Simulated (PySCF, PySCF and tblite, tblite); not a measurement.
# C₇H₁₂FNO: a path driven as rotation about a bond, and NMR exchange

Aim: the barrier and rate of rotation about a bond in C₇H₁₂FNO (`CC(=O)N1C[C@@H](C)[C@H](F)C1`), and what it does to NMR lines.

Programs: PySCF 2.14.0 with density-fitted response routines of our own, and tblite 0.8.0. All values are computed, except where a source is named. Atoms count from 0 throughout.

### 1 The molecule as given

22 atoms, charge 0, multiplicity 1; geometry from: force field or distance geometry start.

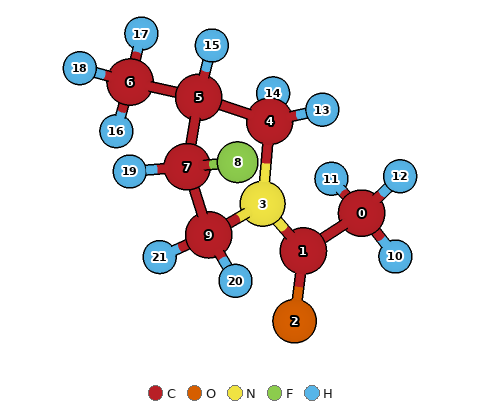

The starting geometry (carbon red, oxygen orange, nitrogen yellow, fluorine green, hydrogen blue), atoms numbered.

### 2 GFN2-xTB relaxation, start minimum

What the job is given:

```
{"job": {"xc": "GFN2-xTB", "basis": "xTB", "kind": "relax"}, "charge": 0, "multiplicity": 1}
C      2.887400     0.593700    -0.124700
C      1.975700    -0.593100    -0.323300
O      2.421700    -1.656300    -0.771500
N      0.661900    -0.425400     0.029900
C      0.038000     0.756400     0.601600
C     -1.470400     0.497100     0.481600
C     -2.017300     0.952400    -0.869600
C     -1.532100    -1.013600     0.663500
F     -1.439900    -1.295200     1.994600
C     -0.287500    -1.539000    -0.029800
H      3.914200     0.299500    -0.303500
H      2.606900     1.377000    -0.835500
H      2.798700     0.974900     0.909500
H      0.353100     0.829100     1.640400
H      0.364600     1.667400     0.069700
H     -2.003000     1.021700     1.296800
H     -1.495500     0.482600    -1.702900
H     -1.920000     2.028800    -0.976100
H     -3.081600     0.702600    -0.941200
H     -2.453200    -1.475700     0.294600
H      0.130800    -2.416400     0.459400
H     -0.463100    -1.749300    -1.091700
```

Launch:

```bash
OMP_NUM_THREADS=1 python ens_run.py task.json out
```

The driver reads the study from task.json and runs its stages one after another.

The program printed:

```text
step      E/eV     max force
  0    -894.26964    1.675
  1    -894.31879    1.554
  2    -894.34346    0.350
  3    -894.35448    0.319
  4    -894.36245    0.172
  5    -894.36587    0.150
  6    -894.36863    0.114
  7    -894.36989    0.101
  8    -894.37108    0.099
  9    -894.37204    0.067
 10    -894.37278    0.054
 11    -894.37324    0.047
 12    -894.37365    0.050
 13    -894.37415    0.059
 14    -894.37473    0.064
 15    -894.37523    0.046
 16    -894.37559    0.037
 17    -894.37588    0.037
 18    -894.37614    0.037
 19    -894.37635    0.037
 20    -894.37651    0.027
 21    -894.37664    0.027
 22    -894.37676    0.027
 23    -894.37686    0.024
 24    -894.37696    0.024
 25    -894.37706    0.025
 26    -894.37718    0.028
 27    -894.37730    0.026
 28    -894.37742    0.026
 29    -894.37754    0.028
 30    -894.37770    0.034
 31    -894.37790    0.038
 32    -894.37807    0.033
 33    -894.37818    0.026
 34    -894.37827    0.024
 35    -894.37837    0.028
 36    -894.37848    0.026
 37    -894.37860    0.027
 38    -894.37869    0.027
 39    -894.37878    0.022
 40    -894.37886    0.025
 41    -894.37893    0.017
 42    -894.37898    0.020
 43    -894.37902    0.016
 44    -894.37905    0.011
 45    -894.37907    0.010
 46    -894.37908    0.009
 47    -894.37909    0.010
 48    -894.37911    0.012
 49    -894.37913    0.012
 50    -894.37915    0.010
 51    -894.37918    0.011
 52    -894.37920    0.016
 53    -894.37924    0.017
 54    -894.37929    0.017
 55    -894.37934    0.013
 56    -894.37937    0.013
 57    -894.37940    0.010
 58    -894.37942    0.009
 59    -894.37943    0.007
 60    -894.37944    0.009
 61    -894.37945    0.010
 62    -894.37947    0.011
 63    -894.37950    0.011
 64    -894.37953    0.011
 65    -894.37956    0.013
 66    -894.37959    0.013
 67    -894.37964    0.016
 68    -894.37969    0.019
 69    -894.37975    0.019
 70    -894.37980    0.019
 71    -894.37986    0.017
 72    -894.37991    0.019
 73    -894.37996    0.018
 74    -894.38000    0.013
 75    -894.38004    0.012
 76    -894.38008    0.014
 77    -894.38012    0.018
 78    -894.38017    0.013
 79    -894.38022    0.014
 80    -894.38027    0.015
 81    -894.38034    0.027
 82    -894.38043    0.032
 83    -894.38053    0.027
 84    -894.38062    0.017
 85    -894.38068    0.015
 86    -894.38073    0.018
 87    -894.38079    0.021
 88    -894.38085    0.017
 89    -894.38091    0.014
 90    -894.38094    0.010
 91    -894.38096    0.009
 92    -894.38099    0.010
 93    -894.38101    0.014
 94    -894.38103    0.011
 95    -894.38105    0.010
 96    -894.38107    0.009
 97    -894.38109    0.010
 98    -894.38112    0.012
 99    -894.38116    0.013
100    -894.38120    0.014
101    -894.38124    0.016
102    -894.38127    0.015
103    -894.38131    0.015
104    -894.38135    0.013
105    -894.38137    0.011
106    -894.38139    0.009
107    -894.38140    0.006
108    -894.38141    0.005
109    -894.38142    0.004
110    -894.38142    0.004
111    -894.38142    0.004
112    -894.38142    0.004
113    -894.38143    0.004
114    -894.38143    0.004
115    -894.38143    0.004
116    -894.38143    0.004
117    -894.38144    0.004
118    -894.38144    0.006
119    -894.38144    0.005
120    -894.38145    0.004
121    -894.38145    0.003
122    -894.38145    0.003
```

Relaxing gained 0.112 eV and moved the atoms by 0.16 Å on average (rms).

### 3 Relaxed scan, rotation

What the job is given:

```
{"job": {"xc": "GFN2-xTB", "basis": "xTB", "coordinate": [["t", [0, 1, 3, 4], 0.25], ["t", [0, 1, 3, 9], 0.25], ["t", [2, 1, 3, 4], 0.25], ["t", [2, 1, 3, 9], 0.25]], "kind": "drive"}, "charge": 0, "multiplicity": 1}
C      2.817377     0.640720    -0.230387
C      1.932218    -0.579103    -0.362144
O      2.308403    -1.625983    -0.851772
N      0.669342    -0.438449     0.097769
C      0.060615     0.727741     0.697657
C     -1.442215     0.500271     0.496666
C     -1.906245     0.980819    -0.873558
C     -1.561912    -1.022506     0.619106
F     -1.692034    -1.368384     1.950581
C     -0.248052    -1.565390     0.067313
H      3.820584     0.373810    -0.549795
H      2.448704     1.446532    -0.862070
H      2.843791     0.984397     0.800824
H      0.300332     0.780243     1.767851
H      0.399532     1.644223     0.213656
H     -2.026862     0.984772     1.281428
H     -1.313909     0.518655    -1.659510
H     -1.799142     2.060202    -0.948235
H     -2.952083     0.730026    -1.033109
H     -2.443831    -1.432625     0.118991
H      0.127245    -2.385374     0.687038
H     -0.352268    -1.935212    -0.956417
```

The program printed:

```text
point  coordinate     E/eV
  0    -74.500     -894.33647
  1    -60.100     -894.20818
  2    -45.400     -894.03929
  3    -30.300     -893.83838
  4    -14.800     -893.66830
  5      1.300     -893.59138
  6     17.400     -893.65117
  7     33.100     -893.82079
  8     48.200     -894.03613
  9     62.800     -894.22218
 10     77.000     -894.33537
 11     91.200     -894.37590
```

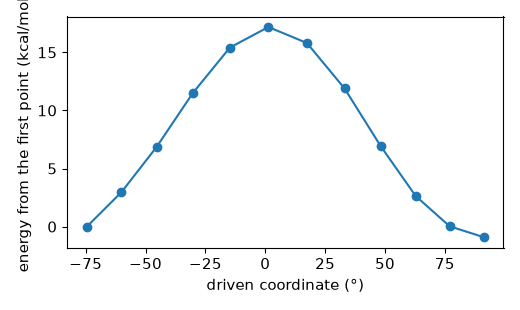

Energy along the scan.

### 4 Nudged elastic band, leg 1

The job, as its differences from that of step 3:

```diff
@@ -1,2 +1,2 @@
-{"job": {"xc": "GFN2-xTB", "basis": "xTB", "coordinate": [["t", [0, 1, 3, 4], 0.25], ["t", [0, 1, 3, 9], 0.25], ["t", [2, 1, 3, 4], 0.25], ["t", [2, 1, 3, 9], 0.25]], "kind": "drive"}, "charge": 0, "multiplicity": 1}
+{"job": {"xc": "GFN2-xTB", "basis": "xTB", "kind": "neb"}, "charge": 0, "multiplicity": 1}
 C      2.817377     0.640720    -0.230387
```

The program printed:

```text
image   E - E0 / eV
  0       0.0000
  1       0.1727
  2       0.5589
  3       0.7873
  4       0.4564
  5       0.0687
  6      -0.0007
```

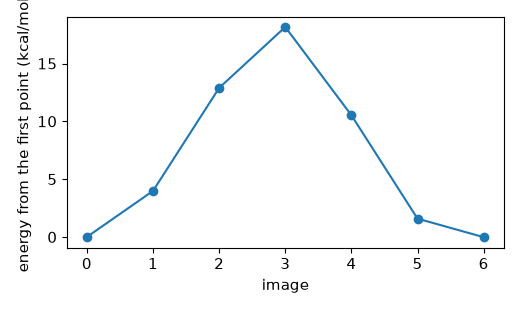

Energy along the band.

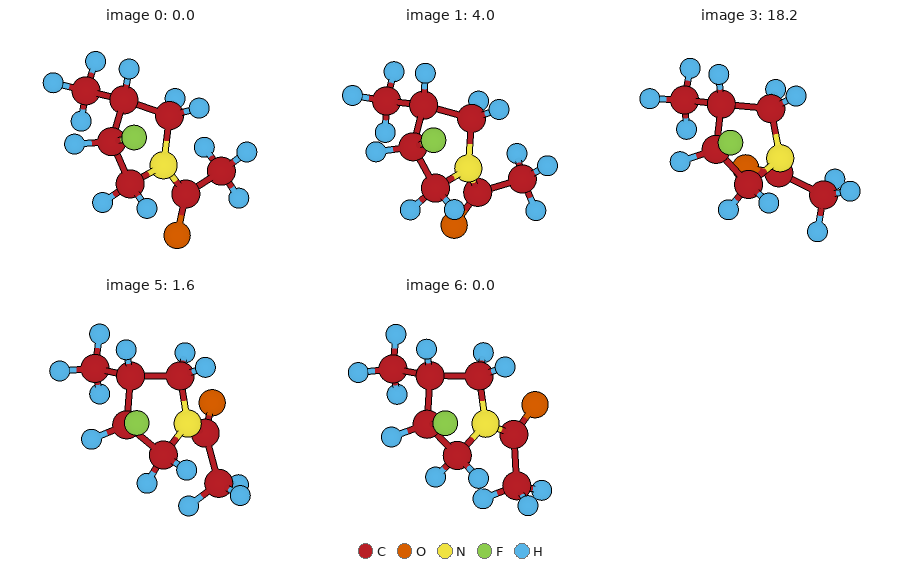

Images along the band, with energies in kcal/mol.

### 5 Saddle search, leg 1

What the job is given:

```
{"job": {"xc": "GFN2-xTB", "basis": "xTB", "kind": "saddle"}, "charge": 0, "multiplicity": 1}
C      3.053745     0.154391    -0.325631
C      1.584237     0.165975    -0.636382
O      1.134722     0.388770    -1.727109
N      0.778954    -0.117135     0.518228
C     -0.194803     0.927654     0.843088
C     -1.579830     0.421848     0.413194
C     -1.919298     0.777879    -1.029220
C     -1.438153    -1.089000     0.606116
F     -1.827444    -1.439894     1.885672
C      0.056161    -1.388423     0.425477
H      3.516826    -0.689232    -0.834400
H      3.510381     1.060623    -0.717994
H      3.219303     0.074030     0.742710
H     -0.166492     1.064347     1.929408
H      0.076329     1.866982     0.360757
H     -2.354392     0.805573     1.081239
H     -1.157820     0.400260    -1.706668
H     -1.967998     1.858261    -1.141876
H     -2.883179     0.359188    -1.310139
H     -2.073264    -1.675104    -0.064626
H      0.394230    -2.053817     1.225636
H      0.237783    -1.873177    -0.537478
```

The program printed:

```text
step      E/eV     max force
  0    -893.59415   0.0182
  1    -893.59724   0.1064
  2    -893.59525   0.0214
  3    -893.59683   0.0193
  4    -893.59857   0.0842
  5    -893.59762   0.0215
  6    -893.59836   0.0126
  7    -893.59944   0.0241
  8    -893.60058   0.0369
  9    -893.60181   0.0613
 10    -893.60322   0.0519
 11    -893.60507   0.0451
 12    -893.60750   0.1104
 13    -893.60624   0.0291
 14    -893.60788   0.0414
 15    -893.60960   0.0604
 16    -893.61132   0.0361
 17    -893.61358   0.0759
 18    -893.61232   0.0257
 19    -893.61356   0.0298
 20    -893.61484   0.0437
 21    -893.61613   0.0253
 22    -893.61789   0.0518
 23    -893.61686   0.0205
 24    -893.61790   0.0242
 25    -893.61891   0.0263
 26    -893.61978   0.0209
 27    -893.62096   0.0294
 28    -893.62204   0.0333
 29    -893.62316   0.0545
 30    -893.62425   0.0353
 31    -893.62563   0.0289
 32    -893.62706   0.0916
 33    -893.62637   0.0171
 34    -893.62726   0.0314
 35    -893.62802   0.0381
 36    -893.62871   0.0219
 37    -893.62935   0.0572
 38    -893.62906   0.0103
 39    -893.62945   0.0184
 40    -893.62975   0.0228
 41    -893.62998   0.0135
 42    -893.63011   0.0322
 43    -893.63008   0.0054
 44    -893.63015   0.0116
 45    -893.63017   0.0064
 46    -893.63017   0.0000
lowest wavenumbers (cm-1): -116.2 30.4 110.4 120.9 189.3 211.2
```

Point group C1; 1 imaginary mode, 116i cm⁻¹, carried by O2, C0. It was not shown to link both ends.

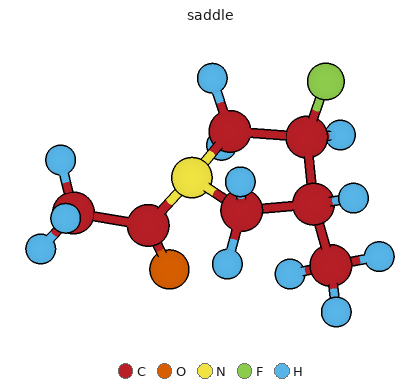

The saddle point.

### 6 Saddle search, other pyramid

What the job is given:

```
{"job": {"xc": "GFN2-xTB", "basis": "xTB", "kind": "saddle"}, "charge": 0, "multiplicity": 1}
C      3.056156     0.184579    -0.292954
C      1.601658     0.187396    -0.650100
O      1.164757     0.435283    -1.740076
N      0.784518    -0.151712     0.482067
C      1.065891    -1.472798     1.050789
C      1.800921    -1.257992     2.382482
C      3.315116    -1.209912     2.215273
C      1.236717     0.086235     2.845085
F      0.101355    -0.116709     3.607746
C      0.865378     0.835739     1.561532
H      3.321440    -0.798328     0.089686
H      3.668380     0.433842    -1.154872
H      3.220587     0.901028     0.508697
H      0.101656    -1.961172     1.226665
H      1.645458    -2.077003     0.351606
H      1.531558    -2.033661     3.103248
H      3.594034    -0.482091     1.457348
H      3.684072    -2.184739     1.905081
H      3.795892    -0.943982     3.154127
H      1.922411     0.651350     3.483280
H     -0.110282     1.315797     1.684137
H      1.612565     1.602786     1.337086
```

The program printed:

```text
step      E/eV     max force
  0    -892.53144   1.9292
  1    -892.86014   1.2804
  2    -893.05112   0.8903
  3    -893.17562   0.6143
  4    -893.25056   0.7302
  5    -893.30465   0.3456
  6    -893.36718   0.3037
  7    -893.39622   0.5632
  8    -893.38416   0.1936
  9    -893.39952   0.1797
 10    -893.41748   0.2806
 11    -893.43358   0.2437
 12    -893.46059   0.4678
 13    -893.44140   0.1840
 14    -893.45627   0.2016
 15    -893.47477   0.2858
 16    -893.49227   0.2039
 17    -893.52419   0.2893
 18    -893.55185   0.5165
 19    -893.53156   0.2677
 20    -893.54457   0.2206
 21    -893.57138   0.1925
 22    -893.60854   0.2943
 23    -893.63732   0.2998
 24    -893.67383   0.3149
 25    -893.71311   0.3670
 26    -893.74255   0.3008
 27    -893.77023   0.3472
 28    -893.79983   0.3907
 29    -893.82911   0.4217
 30    -893.86259   0.5467
 31    -893.89447   0.4226
 32    -893.92376   0.4342
 33    -893.95100   0.3852
 34    -893.97096   0.3819
 35    -893.98400   0.4410
 36    -894.00646   0.3471
 37    -894.02285   0.3527
 38    -894.04029   0.5180
 39    -894.06204   0.3187
 40    -894.06658   0.3477
 41    -894.09095   0.2056
 42    -894.11438   0.1520
 43    -894.13408   0.1431
 44    -894.15610   0.0957
 45    -894.16641   0.3959
 46    -894.16341   0.0819
 47    -894.17680   0.0729
 48    -894.19518   0.0628
 49    -894.20522   0.1978
 50    -894.20091   0.0569
lowest wavenumbers (cm-1): -175.4 36.8 72.9 93.8 209.4 243.1
```

The run did not converge, so its numbers are no properties of the molecule.

Point group C1; 1 imaginary mode, 175i cm⁻¹, carried by H11, H12, H10.

### 7 Shieldings, start: PBE0/pcSseg-1

What the job is given:

```
{"job": {"kind": "nmr", "xc": "PBE0", "basis": "pcSseg-1", "pop": false}, "charge": 0, "multiplicity": 1}
C      2.817377     0.640720    -0.230387
C      1.932218    -0.579103    -0.362144
O      2.308403    -1.625983    -0.851772
N      0.669342    -0.438449     0.097769
C      0.060615     0.727741     0.697657
C     -1.442215     0.500271     0.496666
C     -1.906245     0.980819    -0.873558
C     -1.561912    -1.022506     0.619106
F     -1.692034    -1.368384     1.950581
C     -0.248052    -1.565390     0.067313
H      3.820584     0.373810    -0.549795
H      2.448704     1.446532    -0.862070
H      2.843791     0.984397     0.800824
H      0.300332     0.780243     1.767851
H      0.399532     1.644223     0.213656
H     -2.026862     0.984772     1.281428
H     -1.313909     0.518655    -1.659510
H     -1.799142     2.060202    -0.948235
H     -2.952083     0.730026    -1.033109
H     -2.443831    -1.432625     0.118991
H      0.127245    -2.385374     0.687038
H     -0.352268    -1.935212    -0.956417
```

The program printed:

```text
coarse grid: 18280 points
cycle   1  E = -502.9345989469  dE =  1.541e+00  |g| = 9.576e-01  |ddm| = 4.102e+00
cycle   2  E = -502.4117734663  dE =  5.228e-01  |g| = 1.899e+00  |ddm| = 2.792e+00
cycle   3  E = -503.0995648540  dE = -6.878e-01  |g| = 2.618e-01  |ddm| = 2.203e+00
cycle   4  E = -503.1126509643  dE = -1.309e-02  |g| = 9.272e-02  |ddm| = 2.619e-01
cycle   5  E = -503.1140695424  dE = -1.419e-03  |g| = 2.511e-02  |ddm| = 6.864e-02
cycle   6  E = -503.1141937940  dE = -1.243e-04  |g| = 6.451e-03  |ddm| = 2.060e-02
cycle   7  E = -503.1142019008  dE = -8.107e-06  |g| = 1.454e-03  |ddm| = 5.367e-03
final grid: 176728 points
cycle   8  E = -503.1911920323  dE = -5.382e-05  |g| = 1.449e-02  |ddm| = 4.242e-02
cycle   9  E = -503.1910953475  dE =  9.668e-05  |g| = 2.675e-02  |ddm| = 3.176e-02
cycle  10  E = -503.1912337528  dE = -1.384e-04  |g| = 3.266e-03  |ddm| = 2.236e-02
cycle  11  E = -503.1912359508  dE = -2.198e-06  |g| = 4.318e-04  |ddm| = 2.581e-03
cycle  12  E = -503.1912359778  dE = -2.699e-08  |g| = 1.997e-04  |ddm| = 5.439e-04
cycle  13  E = -503.1912359842  dE = -6.390e-09  |g| = 4.126e-05  |ddm| = 1.582e-04
cycle  14  E = -503.1912359845  dE = -2.869e-10  |g| = 1.133e-05  |ddm| = 4.343e-05
converged SCF energy = -503.1912359845

GIAO shielding tensors (ppm)
atom      isotropic    diamagn.    paramagn.     s11        s22        s33       span
  0 C      162.125     251.206     -89.081    141.301    156.745    188.329     47.028
  1 C       17.550     245.427    -227.877    -66.696     26.267     93.079    159.775
  2 O     -111.733     400.538    -512.271   -429.502   -206.250    300.555    730.057
  3 N      131.628     335.460    -203.832     36.290    104.551    254.044    217.754
  4 C      133.046     247.071    -114.025    107.251    135.087    156.801     49.551
  5 C      141.662     250.959    -109.298    123.952    142.654    158.378     34.426
  6 C      168.570     248.521     -79.951    146.221    171.450    188.039     41.818
  7 C       86.356     248.804    -162.449     57.129     75.843    126.096     68.966
  8 F      363.801     474.472    -110.671    300.380    377.798    413.224    112.844
  9 C      131.796     244.435    -112.638    109.610    132.083    153.696     44.086
 10 H       29.736      26.928       2.808     25.504     27.832     35.872     10.368
 11 H       29.674      30.601      -0.928     25.429     29.904     33.687      8.257
 12 H       29.793      29.895      -0.102     25.562     29.947     33.869      8.307
 13 H       27.863      31.882      -4.019     23.529     26.545     33.514      9.985
 14 H       28.722      33.850      -5.129     24.262     29.231     32.671      8.409
 15 H       29.306      32.187      -2.881     25.307     27.566     35.046      9.739
 16 H       30.902      31.691      -0.788     26.238     30.882     35.587      9.349
 17 H       30.661      30.060       0.602     26.015     28.080     37.889     11.874
 18 H       30.698      29.628       1.069     25.761     28.179     38.153     12.392
 19 H       26.790      31.427      -4.637     22.959     27.820     29.591      6.632
 20 H       27.949      29.734      -1.785     23.487     26.568     33.792     10.305
 21 H       27.732      31.249      -3.517     23.944     26.379     32.872      8.928
```

Run time: 79 s. Hardware: 1 thread of Arm Neoverse N1, shared host; peak memory 1.1 GiB.

In short: HOMO -6.96 eV, LUMO 0.83 eV; dipole 4.13 D.

### 8 Shieldings, saddle of leg 1: PBE0/pcSseg-1

What the job is given:

```
{"job": {"kind": "nmr", "xc": "PBE0", "basis": "pcSseg-1", "pop": false}, "charge": 0, "multiplicity": 1}
C      3.056156     0.184579    -0.292954
C      1.601658     0.187396    -0.650100
O      1.164757     0.435283    -1.740076
N      0.784518    -0.151712     0.482067
C     -0.179185     0.886212     0.858731
C     -1.574599     0.397350     0.442018
C     -1.946571     0.823286    -0.973352
C     -1.429106    -1.120639     0.559549
F     -1.766152    -1.528735     1.836946
C      0.053586    -1.408938     0.303295
H      3.321440    -0.798328     0.089686
H      3.668380     0.433842    -1.154872
H      3.220587     0.901028     0.508697
H     -0.127390     0.995928     1.947065
H      0.080578     1.838733     0.395002
H     -2.333665     0.746227     1.146166
H     -1.170420     0.533312    -1.677252
H     -2.060546     1.903929    -1.016443
H     -2.886398     0.366852    -1.276180
H     -2.091528    -1.676097    -0.110890
H      0.417123    -2.143024     1.028801
H      0.196779    -1.806483    -0.705903
```

The program printed:

```text
coarse grid: 18280 points
cycle   1  E = -502.9161959924  dE =  1.455e+00  |g| = 9.206e-01  |ddm| = 4.099e+00
cycle   2  E = -502.5450171756  dE =  3.712e-01  |g| = 1.698e+00  |ddm| = 1.954e+00
cycle   3  E = -503.0676504125  dE = -5.226e-01  |g| = 2.443e-01  |ddm| = 1.460e+00
cycle   4  E = -503.0793116311  dE = -1.166e-02  |g| = 7.567e-02  |ddm| = 2.450e-01
cycle   5  E = -503.0802319982  dE = -9.204e-04  |g| = 2.139e-02  |ddm| = 5.764e-02
cycle   6  E = -503.0803157717  dE = -8.377e-05  |g| = 5.826e-03  |ddm| = 1.764e-02
cycle   7  E = -503.0803222741  dE = -6.502e-06  |g| = 1.302e-03  |ddm| = 5.596e-03
final grid: 176728 points
cycle   8  E = -503.1577122108  dE = -4.659e-05  |g| = 1.406e-02  |ddm| = 3.970e-02
cycle   9  E = -503.1576314146  dE =  8.080e-05  |g| = 2.503e-02  |ddm| = 2.873e-02
cycle  10  E = -503.1577523273  dE = -1.209e-04  |g| = 3.226e-03  |ddm| = 1.894e-02
cycle  11  E = -503.1577544240  dE = -2.097e-06  |g| = 4.194e-04  |ddm| = 2.499e-03
cycle  12  E = -503.1577544477  dE = -2.373e-08  |g| = 2.034e-04  |ddm| = 4.851e-04
cycle  13  E = -503.1577544543  dE = -6.626e-09  |g| = 3.391e-05  |ddm| = 1.457e-04
cycle  14  E = -503.1577544545  dE = -1.839e-10  |g| = 1.059e-05  |ddm| = 3.645e-05
converged SCF energy = -503.1577544545

GIAO shielding tensors (ppm)
atom      isotropic    diamagn.    paramagn.     s11        s22        s33       span
  0 C      152.967     249.227     -96.260    131.700    135.151    192.050     60.350
  1 C      -19.749     249.282    -269.031   -122.399    -20.555     83.708    206.107
  2 O     -255.184     402.867    -658.051   -673.699   -379.812    287.959    961.658
  3 N      174.212     331.882    -157.671     98.930    174.750    248.956    150.026
  4 C      127.653     247.185    -119.532     92.327    129.322    161.310     68.983
  5 C      140.544     250.910    -110.366    121.146    141.621    158.863     37.717
  6 C      169.679     248.506     -78.827    146.932    175.360    186.746     39.813
  7 C       81.186     248.089    -166.903     51.988     75.291    116.279     64.291
  8 F      358.375     474.005    -115.630    292.030    373.777    409.318    117.287
  9 C      124.850     247.075    -122.225     90.717    126.782    157.051     66.334
 10 H       29.161      28.852       0.309     25.686     29.079     32.719      7.033
 11 H       29.753      27.271       2.482     25.641     27.589     36.029     10.388
 12 H       29.178      28.949       0.230     25.742     28.976     32.817      7.074
 13 H       28.111      31.698      -3.587     22.312     27.280     34.742     12.430
 14 H       29.220      32.882      -3.662     24.990     28.995     33.674      8.684
 15 H       29.419      32.491      -3.071     25.105     28.029     35.124     10.019
 16 H       29.643      31.172      -1.529     23.699     30.205     35.025     11.326
 17 H       30.941      30.145       0.796     26.551     28.047     38.224     11.673
 18 H       30.966      29.875       1.091     25.905     28.590     38.403     12.498
 19 H       26.809      31.770      -4.961     23.030     28.280     29.117      6.087
 20 H       28.135      30.249      -2.114     22.935     27.239     34.232     11.297
 21 H       28.335      31.724      -3.389     24.862     27.666     32.479      7.617
```

It took 78 s on 1 thread of Arm Neoverse N1, shared host; peak memory 1.1 GiB.

In short: HOMO -6.57 eV, LUMO -0.61 eV; dipole 0.83 D.

[end of part 1 of 2]
